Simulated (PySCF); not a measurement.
**Run report: C2H8AlCl2N4O2 (charge +1), NMR shielding calculation**

The run: NMR shielding calculation of C2H8AlCl2N4O2, charge +1. Method and program: GIAO HF/pcSseg-1 NMR shielding, non-relativistic, gas phase (PySCF 2.14.0).

The geometry comes from this level: PBE0-D3(BJ)/def2-SVP. Figures and captions count atoms from 1; the log counts them from 0 in places.

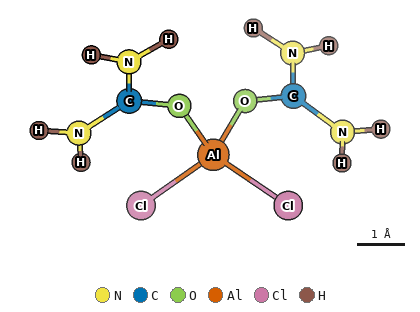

*The structure as given in the input (ball-and-stick view, seen at a tilt). Sticks mark near contacts.*

Bond lengths as drawn: Al–Cl 2.12 Å, Al–O 1.80 Å, C–N 1.33 Å, C–O 1.28 Å and H–N 1.01 to 1.02 Å.

Input file
```
{"job": {"kind": "nmr", "xc": "HF", "basis": "pcSseg-1", "pop": false}, "charge": 1, "multiplicity": 1}
N      3.196420     0.744023     0.800504
C      2.403758     1.421400    -0.020886
N      2.869626     2.436293    -0.743979
O      1.168623     1.126270    -0.146637
Al     0.057881    -0.220269     0.290953
Cl    -0.350278    -1.366731    -1.441542
Cl     0.898499    -1.220857     1.956884
O     -1.461321     0.609737     0.775392
C     -2.719066     0.530784     0.575321
N     -3.218901    -0.235263    -0.386652
N     -3.513398     1.252698     1.361328
H      2.788059     0.000999     1.369504
H      4.179719     0.956399     0.904216
H      2.236234     2.896894    -1.385222
H      3.831680     2.744044    -0.702386
H     -2.573156    -0.768146    -0.970613
H     -4.213582    -0.326632    -0.545708
H     -3.087843     1.800749     2.098432
H     -4.520625     1.253377     1.273052
```

The first line tells a small driver script what to run in PySCF; the rest is the geometry in Å.

Run on 8 threads of AMD EPYC (Zen 3), 189 GiB of memory available, shared host.

The program's output
```
final grid: 167160 points
cycle   1  E = -1608.6323731884  dE =  2.802e+00  |g| = 9.682e-01  |ddm| = 3.859e+00
cycle   2  E = -1608.8099719970  dE = -1.776e-01  |g| = 5.184e-01  |ddm| = 9.445e-01
cycle   3  E = -1608.8582609327  dE = -4.829e-02  |g| = 1.006e-01  |ddm| = 3.247e-01
cycle   4  E = -1608.8606922864  dE = -2.431e-03  |g| = 2.999e-02  |ddm| = 9.418e-02
cycle   5  E = -1608.8609175458  dE = -2.253e-04  |g| = 5.686e-03  |ddm| = 3.030e-02
cycle   6  E = -1608.8609335531  dE = -1.601e-05  |g| = 1.969e-03  |ddm| = 7.421e-03
cycle   7  E = -1608.8609353660  dE = -1.813e-06  |g| = 6.441e-04  |ddm| = 2.524e-03
cycle   8  E = -1608.8609356344  dE = -2.684e-07  |g| = 2.073e-04  |ddm| = 1.088e-03
cycle   9  E = -1608.8609356559  dE = -2.151e-08  |g| = 3.812e-05  |ddm| = 3.114e-04
cycle  10  E = -1608.8609356568  dE = -9.431e-10  |g| = 1.452e-05  |ddm| = 6.374e-05
converged SCF energy = -1608.8609356568

GIAO shielding tensors (ppm)
atom      isotropic    diamagn.    paramagn.     s11        s22        s33       span
  0 N      171.542     322.905    -151.363     97.192    191.635    225.799    128.607
  1 C       22.752     238.704    -215.951    -38.934     -3.938    111.129    150.063
  2 N      173.845     319.895    -146.050     99.663    178.576    243.296    143.633
  3 O      188.806     406.134    -217.328     93.630    172.040    300.748    207.117
  4 Al     524.400     794.751    -270.351    489.680    511.945    571.576     81.896
  5 Cl    1005.683    1152.241    -146.558    949.352    991.092   1076.605    127.252
  6 Cl    1003.997    1151.651    -147.654    947.562    990.861   1073.569    126.007
  7 O      190.345     405.612    -215.267     95.260    174.479    301.296    206.036
  8 C       22.873     238.684    -215.812    -39.028     -3.305    110.950    149.978
  9 N      171.796     323.648    -151.852     97.118    191.489    226.781    129.663
 10 N      173.790     319.178    -145.387     99.576    178.714    243.081    143.506
 11 H       24.083      32.270      -8.187     12.682     23.227     36.340     23.658
 12 H       26.518      26.339       0.179     20.055     24.099     35.399     15.345
 13 H       26.347      30.862      -4.514     19.661     24.669     34.712     15.051
 14 H       26.646      25.309       1.337     20.395     23.827     35.715     15.320
 15 H       24.188      33.053      -8.865     12.928     23.423     36.212     23.284
 16 H       26.511      26.792      -0.281     20.050     24.092     35.390     15.340
 17 H       26.327      29.845      -3.518     19.636     24.646     34.699     15.063
 18 H       26.635      25.018       1.616     20.393     23.822     35.690     15.298
```

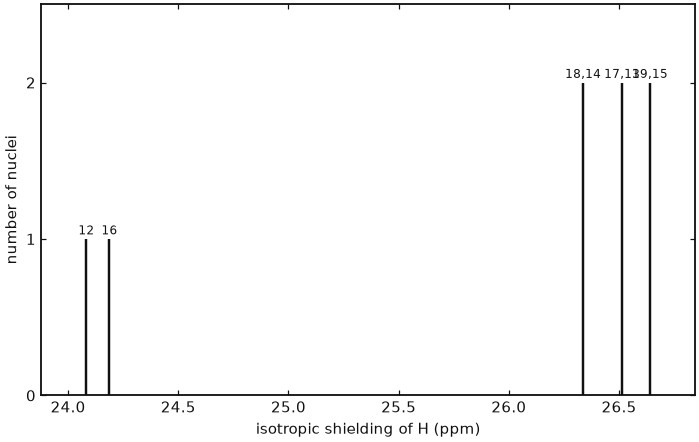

*Isotropic shieldings of the hydrogen nuclei in this fixed geometry, labelled by atom number; shielding grows to the right, so chemical shift grows to the left.*

The least shielded is H12 (24.1 ppm), the most shielded H15 (26.6 ppm).

Summary

| quantity | value |
| --- | --- |
| outcome | converged |
| total energy | −1608.860936 hartree |
| HOMO | −15.24 eV |
| LUMO | −0.04 eV |
| isotropic shielding, N | 171.5 to 173.8 ppm |
| isotropic shielding, C | 22.8 to 22.9 ppm |
| isotropic shielding, O | 188.8 to 190.3 ppm |
| isotropic shielding, Al | 524.4 ppm |
| isotropic shielding, Cl | 1004.0 to 1005.7 ppm |
| wall time | 40 s (CPU time 1.7 min) |
| peak memory | 3.4 GiB |
